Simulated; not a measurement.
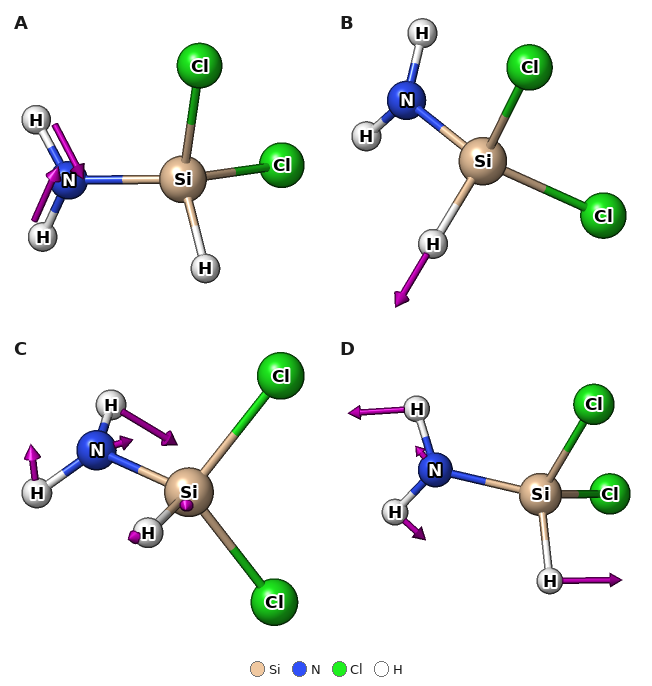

4 normal modes of one molecule or complex, as arrows. Harmonic vibrations computed with RKS PBE0-D4/def2-TZVP at a stationary point of the same level.

### Match the panels to the wavenumbers 295 cm⁻¹, 898 cm⁻¹, 2285 cm⁻¹, 3602 cm⁻¹.

A: 3602 cm⁻¹, in-phase stretching of 2 N–H bonds
B: 2285 cm⁻¹, Si–H stretching
C: 295 cm⁻¹
D: 898 cm⁻¹

Run time: the PBE0-D4/def2-TZVP vibrational analysis behind this (7 atoms in its input) needed 54 s of wall time on 8 threads of virtual AMD Turin. The host was shared, and the program was a development build.
